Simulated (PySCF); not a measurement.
# o-cresol (C₇H₈O): a tour of settings

Aim: see how o-cresol (C₇H₈O) (`Cc1ccccc1O`) answers to the choice of functional, basis, grid and SCF options, and what happens with inputs that are wrong on purpose.

The runs use PySCF 2.14.0, with density-fitted response routines of our own; the level of theory stands in each step. All values are computed, except where a source is named. Atoms count from 0, in the outputs and in this text.

## 1. The starting structure

16 atoms, charge 0, multiplicity 1; geometry from: GFN2-xTB.

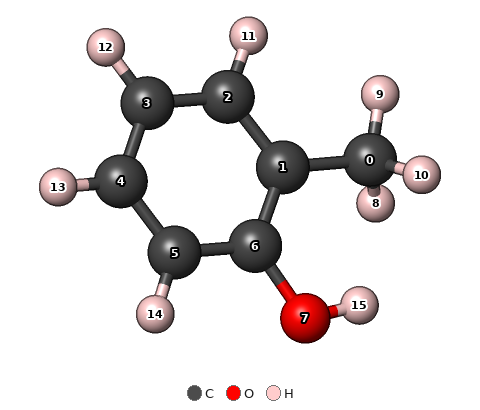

As it starts; carbon dark grey, oxygen red, hydrogen pink, atoms numbered.

## 2. J couplings: LDA/6-31G-J

What the job is given:

```
{"job": {"kind": "j", "xc": "LDA", "basis": "6-31G-J"}, "charge": 0, "multiplicity": 1}
C     -1.941047    -0.705470    -0.478954
C     -0.523662    -0.306826    -0.171393
C      0.526400    -1.190578    -0.370486
C      1.833237    -0.832157    -0.091420
C      2.107101     0.433589     0.396759
C      1.077868     1.331312     0.603187
C     -0.234347     0.968917     0.322404
O     -1.207992     1.896304     0.547363
H     -2.374976    -0.058665    -1.243977
H     -1.969607    -1.726163    -0.850245
H     -2.567455    -0.655982     0.413838
H      0.312451    -2.178657    -0.752409
H      2.633323    -1.538454    -0.254189
H      3.123266     0.723784     0.618081
H      1.265404     2.323434     0.982595
H     -2.067564     1.524556     0.317435
```

Method: LDA/6-31G-J indirect spin-spin coupling, non-relativistic, gas phase.

Command:

```console
> OMP_NUM_THREADS=1 python probes_run.py task.json out
```

One launch serves the whole session: the jobs run in the order shown.

Standard output:

```text
coarse grid: 13648 points
cycle   1  E = -343.6558159159  dE =  1.149e+00  |g| = 8.026e-01  |ddm| = 4.320e+00
cycle   2  E = -343.4267379004  dE =  2.291e-01  |g| = 1.339e+00  |ddm| = 2.883e+00
cycle   3  E = -343.7874810885  dE = -3.607e-01  |g| = 2.486e-01  |ddm| = 1.893e+00
cycle   4  E = -343.8000677344  dE = -1.259e-02  |g| = 8.814e-02  |ddm| = 4.174e-01
cycle   5  E = -343.8015353003  dE = -1.468e-03  |g| = 4.073e-02  |ddm| = 1.463e-01
cycle   6  E = -343.8019877967  dE = -4.525e-04  |g| = 7.350e-03  |ddm| = 5.506e-02
cycle   7  E = -343.8020011723  dE = -1.338e-05  |g| = 3.638e-03  |ddm| = 1.319e-02
cycle   8  E = -343.8020048113  dE = -3.639e-06  |g| = 5.897e-04  |ddm| = 4.327e-03
final grid: 132640 points
cycle   9  E = -343.7364751369  dE = -1.717e-04  |g| = 6.862e-03  |ddm| = 4.490e-02
cycle  10  E = -343.7364659955  dE =  9.141e-06  |g| = 8.821e-03  |ddm| = 1.619e-02
cycle  11  E = -343.7364847643  dE = -1.877e-05  |g| = 1.706e-03  |ddm| = 1.051e-02
cycle  12  E = -343.7364853299  dE = -5.656e-07  |g| = 8.087e-04  |ddm| = 2.876e-03
cycle  13  E = -343.7364855112  dE = -1.813e-07  |g| = 2.096e-04  |ddm| = 1.277e-03
cycle  14  E = -343.7364855230  dE = -1.181e-08  |g| = 3.944e-05  |ddm| = 2.719e-04
cycle  15  E = -343.7364855233  dE = -2.993e-10  |g| = 1.730e-05  |ddm| = 6.030e-05
converged SCF energy = -343.7364855233

Indirect spin-spin couplings (Hz)
  i      j    bonds     total        FC       PSO       DSO        SD
  0 C    1 C    1     31.869    32.418    -0.800     0.252         -
  0 C    2 C    2      4.268     4.546    -0.276    -0.002         -
  0 C    3 C    3      3.274     3.314     0.029    -0.069         -
  0 C    4 C    4     -0.349    -0.288     0.004    -0.065         -
  0 C    5 C    3      0.896     0.856     0.112    -0.072         -
  0 C    6 C    2      1.775     1.943    -0.188     0.020         -
  0 C    7 O    3      1.238     0.941     0.303    -0.006         -
  0 C    8 H    1    101.907    99.624     1.459     0.824         -
  0 C    9 H    1    111.496   109.414     1.283     0.799         -
  0 C   10 H    1    101.885    99.600     1.461     0.825         -
  0 C   11 H    3      6.103     6.098    -0.061     0.065         -
  0 C   14 H    4      1.271     1.457     0.150    -0.336         -
  1 C    2 C    1     52.484    58.712    -6.524     0.296         -
  1 C    3 C    2      0.678     0.820    -0.152     0.009         -
  1 C    4 C    3      5.386     5.091     0.276     0.018         -
  1 C    5 C    2      5.039     4.851     0.167     0.021         -
  1 C    6 C    1     50.949    56.723    -6.132     0.358         -
  1 C    7 O    2      4.812     2.963     1.845     0.003         -
  1 C    8 H    2     -3.135    -3.237     0.084     0.018         -
  1 C    9 H    2     -2.943    -2.781    -0.164     0.002         -
  1 C   10 H    2     -3.125    -3.227     0.084     0.018         -
  1 C   11 H    2      2.041     3.270    -1.060    -0.169         -
  1 C   12 H    3      6.794     7.200     0.030    -0.435         -
  1 C   13 H    4     -0.932    -0.690     0.142    -0.384         -
  1 C   14 H    3      3.645     3.939     0.148    -0.443         -
  1 C   15 H    3      2.981     3.397    -0.683     0.268         -
  2 C    3 C    1     47.898    54.185    -6.537     0.250         -
  2 C    4 C    2      1.249     1.266    -0.011    -0.006         -
  2 C    5 C    3      5.257     5.013     0.232     0.012         -
  2 C    6 C    2      4.422     4.372     0.011     0.039         -
  2 C    7 O    3      0.631     0.765    -0.178     0.045         -
  2 C    8 H    3      2.378     2.625     0.021    -0.267         -
  2 C    9 H    3      6.337     6.465    -0.314     0.186         -
  2 C   10 H    3      2.397     2.643     0.021    -0.268         -
  2 C   11 H    1    133.076   131.522     0.468     1.086         -
  2 C   12 H    2      2.951     4.246    -0.995    -0.300         -
  2 C   13 H    3      6.900     7.316     0.073    -0.488         -
  2 C   14 H    4     -0.389    -0.165     0.198    -0.422         -
  3 C    4 C    1     46.629    52.852    -6.466     0.243         -
  3 C    5 C    2      0.163     0.269    -0.100    -0.006         -
  3 C    6 C    3      7.558     7.107     0.419     0.032         -
  3 C    7 O    4      0.288     0.287    -0.039     0.040         -
  3 C    8 H    4     -0.428    -0.237     0.082    -0.273         -
  3 C    9 H    4      0.300     0.424     0.083    -0.207         -
  3 C   10 H    4     -0.423    -0.232     0.082    -0.273         -
  3 C   11 H    2      1.806     3.086    -0.993    -0.287         -
  3 C   12 H    1    135.056   133.428     0.619     1.009         -
  3 C   13 H    2      2.092     3.376    -0.962    -0.322         -
  3 C   14 H    3      6.730     7.161     0.059    -0.490         -
  3 C   15 H    5     -0.358    -0.094     0.070    -0.334         -
  4 C    5 C    1     50.076    56.454    -6.630     0.253         -
  4 C    6 C    2      3.443     3.456    -0.039     0.026         -
  4 C    7 O    3     -4.017    -3.866    -0.194     0.043         -
  4 C    8 H    5      0.184     0.359     0.068    -0.242         -
  4 C   10 H    5      0.183     0.357     0.069    -0.243         -
  4 C   11 H    3      7.178     7.594     0.071    -0.487         -
  4 C   12 H    2      2.460     3.761    -0.979    -0.323         -
  4 C   13 H    1    135.311   133.837     0.471     1.002         -
  4 C   14 H    2      1.268     2.568    -0.988    -0.313         -
  4 C   15 H    4      1.331     1.652     0.123    -0.444         -
  5 C    6 C    1     61.064    66.872    -6.132     0.323         -
  5 C    7 O    2    -14.811   -15.620     0.809     0.001         -
  5 C    8 H    4     -0.801    -0.658     0.100    -0.244         -
  5 C   10 H    4     -0.800    -0.656     0.100    -0.244         -
  5 C   11 H    4     -0.776    -0.531     0.172    -0.418         -
  5 C   12 H    3      6.536     6.963     0.060    -0.486         -
  5 C   13 H    2      3.084     4.369    -0.996    -0.290         -
  5 C   14 H    1    134.803   133.103     0.601     1.099         -
  5 C   15 H    3      8.545     9.261    -0.020    -0.696         -
  6 C    7 O    1     33.869    30.520     3.510    -0.161         -
  6 C    8 H    3      1.390     1.542    -0.208     0.056         -
  6 C    9 H    3      5.726     5.942     0.144    -0.360         -
  6 C   10 H    3      1.385     1.538    -0.209     0.055         -
  6 C   11 H    3      6.557     6.852     0.108    -0.403         -
  6 C   12 H    4     -0.950    -0.790     0.196    -0.356         -
  6 C   13 H    3      8.325     8.646     0.086    -0.407         -
  6 C   14 H    2     -2.308    -1.176    -1.009    -0.123         -
  6 C   15 H    2     -1.279    -0.170    -0.767    -0.343         -
  7 O    9 H    4     -0.397    -0.571    -0.017     0.192         -
  7 O   12 H    5     -0.192    -0.319    -0.065     0.192         -
  7 O   13 H    4     -1.076    -1.148    -0.105     0.178         -
  7 O   14 H    3     -3.216    -3.308     0.146    -0.053         -
  7 O   15 H    1    -55.614   -45.202    -9.807    -0.605         -
  8 H    9 H    2    -11.642   -10.435     1.022    -2.228         -
  8 H   10 H    2    -10.531    -9.613     1.289    -2.206         -
  8 H   11 H    4     -1.228    -0.662     0.367    -0.933         -
  8 H   12 H    5     -0.452     0.238     0.458    -1.147         -
  8 H   13 H    6     -1.189    -0.506     0.435    -1.117         -
  8 H   14 H    5     -0.584     0.073     0.404    -1.061         -
  8 H   15 H    5      1.472    -0.473    -1.084     3.030         -
  9 H   10 H    2    -11.629   -10.422     1.022    -2.230         -
  9 H   11 H    4      0.620    -0.479    -0.873     1.972         -
  9 H   12 H    5     -0.239     0.181     0.317    -0.738         -
  9 H   13 H    6     -0.681    -0.003     0.459    -1.136         -
  9 H   14 H    5     -0.219     0.600     0.575    -1.394         -
  9 H   15 H    5     -0.589    -0.208     0.462    -0.843         -
 10 H   11 H    4     -1.226    -0.659     0.369    -0.937         -
 10 H   12 H    5     -0.450     0.240     0.458    -1.148         -
 10 H   13 H    6     -1.187    -0.504     0.435    -1.118         -
 10 H   14 H    5     -0.584     0.074     0.404    -1.062         -
 10 H   15 H    5      1.488    -0.475    -1.094     3.058         -
 11 H   12 H    3      6.969     7.312    -0.081    -0.261         -
 11 H   14 H    5     -1.066     0.060     0.710    -1.836         -
 11 H   15 H    5     -0.629    -0.028     0.473    -1.074         -
 12 H   13 H    3      6.950     7.352    -0.015    -0.387         -
 12 H   14 H    4     -0.249     0.906     0.669    -1.824         -
 12 H   15 H    6     -0.779     0.101     0.509    -1.389         -
 13 H   14 H    3      7.765     8.121    -0.033    -0.323         -
 13 H   15 H    5     -0.564     0.560     0.580    -1.704         -
 14 H   15 H    4     -1.962     0.033     0.630    -2.625         -
```

Wall time 17 s (1 thread of Intel Xeon Platinum 8488C, shared host); peak memory 0.46 GiB.

A choice of the couplings up to four bonds, sorted by the number of bonds, with means over like pairs; isotopes 13C, 1H, 17O:

```csv
pair,bonds,J (Hz),Fermi contact (Hz),dihedral (°)
C4–H13,1,135.3,133.8,–
C3–H12,1,135.1,133.4,–
C5–H14,1,134.8,133.1,–
C2–H11,1,133.1,131.5,–
C0–H8,1,105.1,102.9,–
C5–C6,1,61.1,66.9,–
O7–H15,1,-55.6,-45.2,–
C1–C2,1,52.5,58.7,–
C1–C6,1,50.9,56.7,–
C5–O7,2,-14.8,-15.6,–
H8–H9,2,-11.3,-10.2,–
C1–C5,2,5.0,4.9,–
C1–O7,2,4.8,3.0,–
C2–C6,2,4.4,4.4,–
C0–C2,2,4.3,4.5,–
C4–C6,2,3.4,3.5,–
C5–H13,2,3.1,4.4,–
C1–H8,2,-3.1,-3.1,–
C5–H15,3,8.5,9.3,-180
C6–H13,3,8.3,8.6,-180
H13–H14,3,7.8,8.1,0
C3–C6,3,7.6,7.1,–
C4–H11,3,7.2,7.6,180
H11–H12,3,7.0,7.3,0
H12–H13,3,7.0,7.4,0
C2–H13,3,6.9,7.3,180
C1–H12,3,6.8,7.2,180
H14–H15,4,-2.0,0.0,–
C4–H15,4,1.3,1.7,–
C0–H14,4,1.3,1.5,–
O7–H13,4,-1.1,-1.1,–
```

The spin-dipole term was not solved, so all couplings lack that part.

The response was solved for the nuclei of C, H alone, so couplings that need other nuclei can be missing.

Quadrupole couplings from the field gradients of the same density:

| atom | isotope | eQq/h (MHz) | η |
| --- | --- | --- | --- |
| O7 | 17O | -10.1 | 0.84 |

## 3. TDDFT and polarisability: LC-wPBE/def2-SVPD

The job, as its differences from that of step 2:

```diff
@@ -1,2 +1,2 @@
-{"job": {"kind": "j", "xc": "LDA", "basis": "6-31G-J"}, "charge": 0, "multiplicity": 1}
+{"job": {"kind": "uv", "xc": "LC-wPBE", "basis": "def2-SVPD", "nstates": 6, "ntriplets": 0, "tda": false}, "charge": 0, "multiplicity": 1}
 C     -1.941047    -0.705470    -0.478954
```

Method: TDDFT LC-wPBE/def2-SVPD, vertical, gas phase, core orbitals frozen in the response.

Standard output:

```text
coarse grid: 13648 points
cycle   1  E = -346.1800531363  dE =  1.881e+00  |g| = 5.650e-01  |ddm| = 1.507e+01
cycle   2  E = -346.2046089120  dE = -2.456e-02  |g| = 5.280e-01  |ddm| = 3.022e+00
cycle   3  E = -346.2527036843  dE = -4.809e-02  |g| = 6.659e-02  |ddm| = 1.554e+00
cycle   4  E = -346.2536793239  dE = -9.756e-04  |g| = 2.371e-02  |ddm| = 3.050e-01
cycle   5  E = -346.2538176735  dE = -1.383e-04  |g| = 6.339e-03  |ddm| = 1.533e-01
cycle   6  E = -346.2538277632  dE = -1.009e-05  |g| = 1.528e-03  |ddm| = 3.165e-02
cycle   7  E = -346.2538285588  dE = -7.956e-07  |g| = 6.278e-04  |ddm| = 8.437e-03
final grid: 132640 points
cycle   8  E = -346.3216227956  dE = -3.332e-05  |g| = 3.629e-03  |ddm| = 2.479e-01
cycle   9  E = -346.3216248777  dE = -2.082e-06  |g| = 2.444e-03  |ddm| = 5.365e-02
cycle  10  E = -346.3216262387  dE = -1.361e-06  |g| = 4.561e-04  |ddm| = 1.185e-02
cycle  11  E = -346.3216262794  dE = -4.069e-08  |g| = 2.162e-04  |ddm| = 2.458e-03
cycle  12  E = -346.3216262920  dE = -1.258e-08  |g| = 3.179e-05  |ddm| = 1.131e-03
cycle  13  E = -346.3216262930  dE = -1.053e-09  |g| = 1.719e-05  |ddm| = 2.620e-04
cycle  14  E = -346.3216262933  dE = -2.836e-10  |g| = 8.748e-06  |ddm| = 9.411e-05
converged SCF energy = -346.3216262933

Static polarisability (au): isotropic 81.931, principal 51.972 91.163 102.659

Singlet excitations
state   eV       nm        f      main configurations
  1   5.3432    232.0   0.03146   H->L 0.74, H-1->L+2 0.24
  2   6.1444    201.8   0.03062   H->L+2 0.69, H-1->L 0.28
  3   6.7948    182.5   0.00305   H->L+1 0.80
  4   7.1147    174.3   0.52427   H-1->L 0.60, H->L+2 0.25, H-1->L+2 0.09
  5   7.1708    172.9   0.67448   H-1->L+2 0.64, H->L 0.21, H-1->L 0.09
  6   7.5100    165.1   0.00412   H->L+3 0.80, H->L+4 0.09
```

It took 50 s on 1 thread of Intel Xeon Platinum 8488C, shared host; peak memory 0.96 GiB.

Frontier orbitals and where they lie:

```csv
orbital,eV,atoms
HOMO−3,-12.77,"O7 26 %, C3 18 %, C4 15 %"
HOMO−2,-12.32,"C6 13 %, C1 12 %, C5 11 %"
HOMO−1,-9.72,"C5 22 %, C2 21 %, C4 18 %"
HOMO,-8.92,"C3 20 %, O7 18 %, C6 18 %"
LUMO,1.97,"C5 19 %, C2 19 %, C4 16 %"
LUMO+1,2.15,"C0 23 %, O7 23 %, H15 10 %"
LUMO+2,2.31,"C6 20 %, C3 20 %, C4 13 %"
```

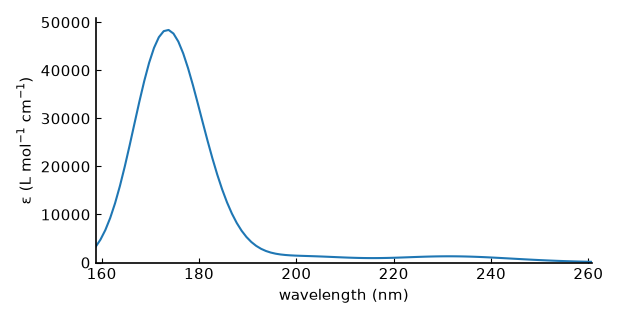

Absorption spectrum: each of the 6 states is a Gaussian band of 0.4 eV half-width at 1/e. Beyond the last state computed it falls off for lack of states.

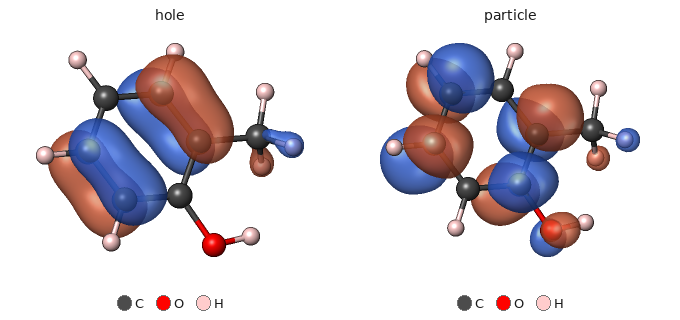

Leading natural transition orbitals of singlet state 5: the electron leaves the hole (left) for the particle orbital (right).

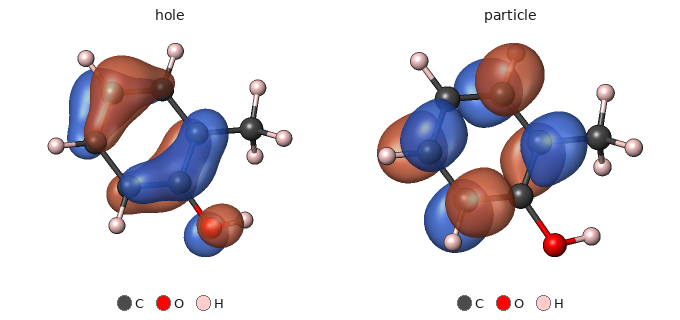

Leading natural transition orbitals of singlet state 1: the electron leaves the hole (left) for the particle orbital (right).

Further results of this job:

```csv
property,computed
dipole moment (D),1.75
polarisability (Å³),12.14
HOMO–LUMO gap (eV),10.89
−ε(HOMO) (eV),8.92
```

The fields below are evaluated on a grid from the run's orbitals.

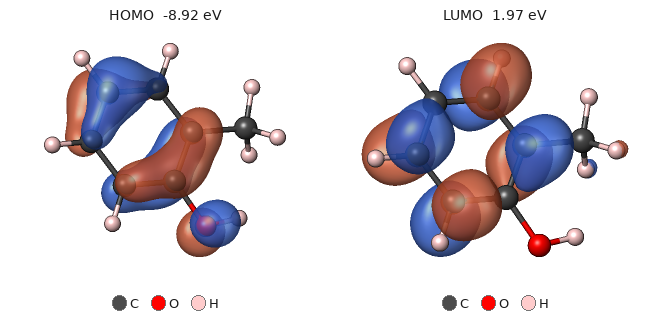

Frontier orbitals at LC-wPBE/def2-SVPD; each surface holds 70 % of the orbital's density, blue and red mark the sign.

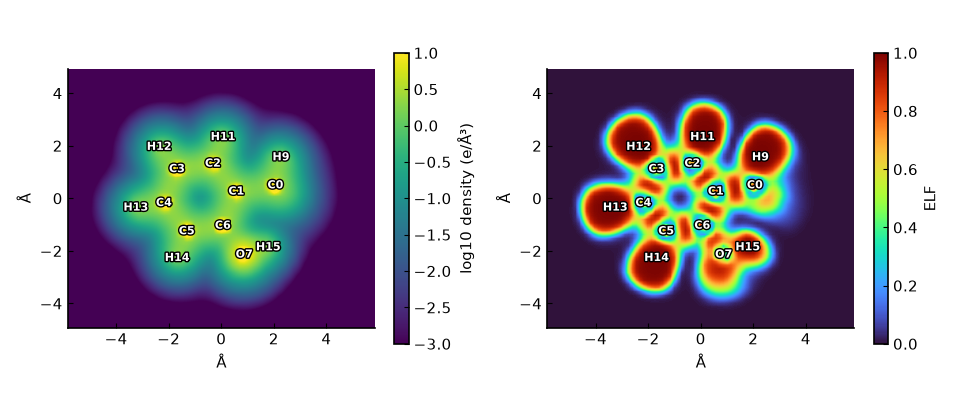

Density (left) and ELF (right) in a plane through or near 14 of the atoms.

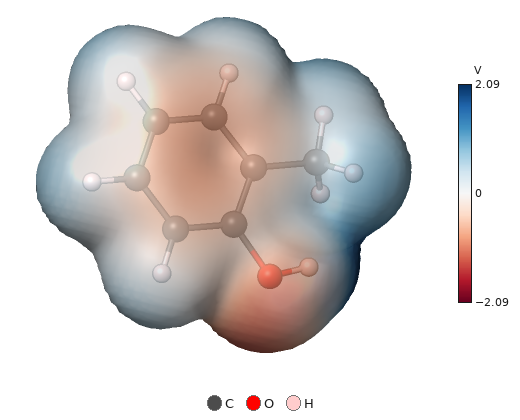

Electrostatic potential on the surface of density 0.002 e/bohr³; red is low, blue high. It runs from -1.24 V near O7 to 2.09 V near H15.

## 4. Ultraviolet spectrum: PBE0/def2-SVPD

The job, as its differences from that of step 3:

```diff
@@ -1,2 +1,2 @@
-{"job": {"kind": "uv", "xc": "LC-wPBE", "basis": "def2-SVPD", "nstates": 6, "ntriplets": 0, "tda": false}, "charge": 0, "multiplicity": 1}
+{"job": {"kind": "uv", "xc": "PBE0", "basis": "def2-SVPD", "nstates": 6, "ntriplets": 2, "tda": true, "scf": {"guess": "huckel", "conv": 1e-07}}, "charge": 0, "multiplicity": 1}
 C     -1.941047    -0.705470    -0.478954
```

Level: TDA PBE0/def2-SVPD, vertical, gas phase, core orbitals frozen in the response.

Standard output:

```text
final grid: 132640 points
cycle   1  E = -343.2669850116  dE = -3.461e-01  |g| = 3.471e+00  |ddm| = 3.557e+01
cycle   2  E = -325.1352464455  dE =  1.813e+01  |g| = 7.028e+00  |ddm| = 4.060e+02
cycle   3  E = -345.6424699581  dE = -2.051e+01  |g| = 1.316e+00  |ddm| = 4.071e+02
cycle   4  E = -345.7478439512  dE = -1.054e-01  |g| = 1.187e+00  |ddm| = 8.663e+00
cycle   5  E = -346.1243913440  dE = -3.765e-01  |g| = 3.256e-01  |ddm| = 4.859e+00
cycle   6  E = -346.1504191682  dE = -2.603e-02  |g| = 1.009e-01  |ddm| = 1.210e+00
cycle   7  E = -346.1529419445  dE = -2.523e-03  |g| = 2.355e-02  |ddm| = 4.909e-01
cycle   8  E = -346.1530727979  dE = -1.309e-04  |g| = 1.173e-02  |ddm| = 1.337e-01
cycle   9  E = -346.1531100504  dE = -3.725e-05  |g| = 2.513e-03  |ddm| = 3.588e-02
cycle  10  E = -346.1531117488  dE = -1.698e-06  |g| = 1.018e-03  |ddm| = 1.026e-02
cycle  11  E = -346.1531120361  dE = -2.873e-07  |g| = 2.265e-04  |ddm| = 3.961e-03
cycle  12  E = -346.1531120560  dE = -1.993e-08  |g| = 5.693e-05  |ddm| = 1.629e-03
converged SCF energy = -346.1531120560

Static polarisability (au): isotropic 84.110, principal 52.747 93.450 106.133

Singlet excitations
state   eV       nm        f      main configurations
  1   5.2931    234.2   0.03065   H->L 0.70, H-1->L+1 0.29
  2   5.7982    213.8   0.00243   H->L+2 0.98
  3   6.1899    200.3   0.02562   H->L+1 0.65, H-1->L 0.33
  4   6.5604    189.0   0.00415   H->L+3 0.98
  5   6.6351    186.9   0.00018   H-1->L+2 0.98
  6   7.0012    177.1   0.00031   H->L+4 0.96

Triplet excitations (Tamm-Dancoff, eV): 4.0457 4.3361
```

Wall time 31 s (1 thread of Intel Xeon Platinum 8488C, shared host); peak memory 1 GiB.

In short: HOMO -6.46 eV, LUMO -0.12 eV; lowest singlet 5.29 eV.

[end of part 1 of 2]
